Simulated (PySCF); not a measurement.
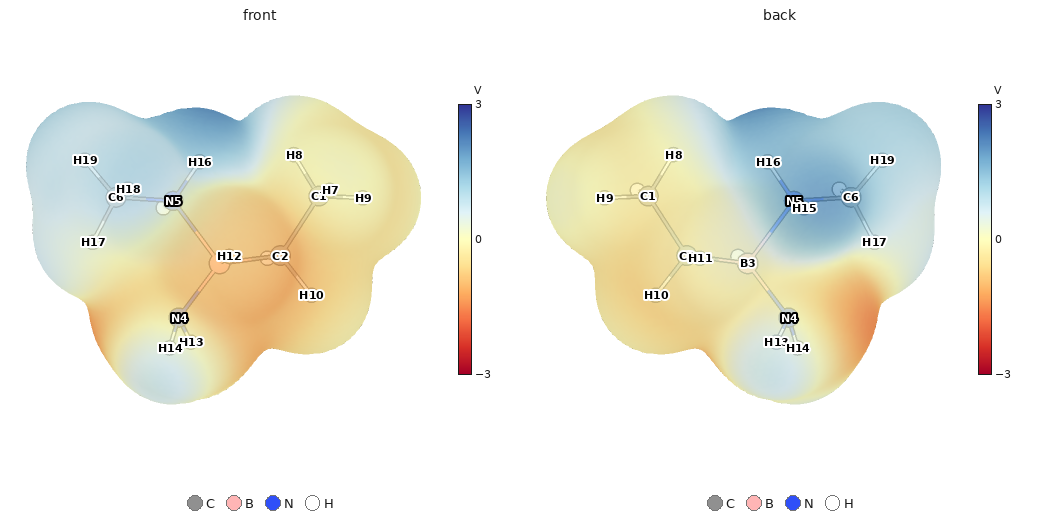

The picture shows: C3H13BN2. The electrostatic potential painted on the density surface at 0.002 e/bohr³, seen from the front and from behind; the colour scale runs from red (negative) to blue (positive).

Geometry: GFN2-xTB.

Theory: PBE0/pcSseg-1, SCF density, gas phase, non-relativistic (PySCF 2.14.0).

```json
{"atom": "C", "x (Å)": "-1.9801", "y (Å)": "1.0995", "z (Å)": "-0.6945"}
{"atom": "C", "x (Å)": "-1.5374", "y (Å)": "-0.2854", "z (Å)": "-0.2184"}
{"atom": "B", "x (Å)": "0.0506", "y (Å)": "-0.6137", "z (Å)": "-0.3842"}
{"atom": "N", "x (Å)": "0.4871", "y (Å)": "-1.8987", "z (Å)": "0.2333"}
{"atom": "N", "x (Å)": "0.8195", "y (Å)": "0.5522", "z (Å)": "0.6098"}
{"atom": "C", "x (Å)": "2.2725", "y (Å)": "0.4720", "z (Å)": "0.5824"}
{"atom": "H", "x (Å)": "-1.6119", "y (Å)": "1.2866", "z (Å)": "-1.7011"}
{"atom": "H", "x (Å)": "-1.6055", "y (Å)": "1.8902", "z (Å)": "-0.0424"}
{"atom": "H", "x (Å)": "-3.0670", "y (Å)": "1.1836", "z (Å)": "-0.7109"}
{"atom": "H", "x (Å)": "-2.0979", "y (Å)": "-1.0243", "z (Å)": "-0.7970"}
{"atom": "H", "x (Å)": "-1.8619", "y (Å)": "-0.4142", "z (Å)": "0.8202"}
{"atom": "H", "x (Å)": "0.5017", "y (Å)": "-0.4019", "z (Å)": "-1.4669"}
{"atom": "H", "x (Å)": "-0.2185", "y (Å)": "-2.4049", "z (Å)": "0.7464"}
{"atom": "H", "x (Å)": "0.9695", "y (Å)": "-2.5468", "z (Å)": "-0.3677"}
{"atom": "H", "x (Å)": "0.4704", "y (Å)": "0.3451", "z (Å)": "1.5397"}
{"atom": "H", "x (Å)": "0.4872", "y (Å)": "1.4661", "z (Å)": "0.3211"}
{"atom": "H", "x (Å)": "2.5490", "y (Å)": "-0.5561", "z (Å)": "0.8057"}
{"atom": "H", "x (Å)": "2.6218", "y (Å)": "0.7117", "z (Å)": "-0.4191"}
{"atom": "H", "x (Å)": "2.7411", "y (Å)": "1.1483", "z (Å)": "1.3010"}
```

### Describe the electrostatic potential map.

The most negative region (about −1.4 V) lies over N4, the most positive (about +2.0 V) over H15 and H16. N4 is a likely acceptor of a hydrogen bond.

Time and hardware: the PBE0/pcSseg-1 NMR shielding run behind this (19 atoms in its input) took 43 s of wall time on one thread of Arm Neoverse N1, with a peak memory of 0.75 GiB. The host was shared with other jobs.
